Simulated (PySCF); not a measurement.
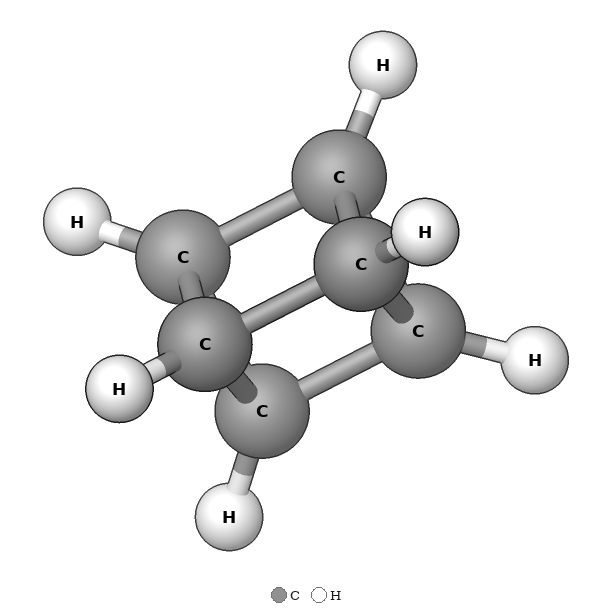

Ball-and-stick drawing of a structure.

Computed geometry: PBE0-D3(BJ)/def2-SVP optimisation. No frequency run is at hand to confirm it as a minimum.

> What is the molecular formula?

C6H6, 12 atoms: 6 carbon and 6 hydrogen.

> Give a SMILES string for it.

C12C3C1C1C2C31

> Give the symmetry (Schoenflies symbol).

D3h.

> How many atoms are distinct by symmetry?

2: 6 C, 6 H.

> Does it have rings?

Independent rings (smallest set): 2 of 3 members, 2 of 4 members.

The PBE0-D3(BJ)/def2-SVP geometry optimisation behind this (12 atoms in its input) took 22 s (wall time) on one thread of Arm Neoverse V1, with a peak memory of 0.48 GiB. The host was shared with other jobs, which can slow a run.
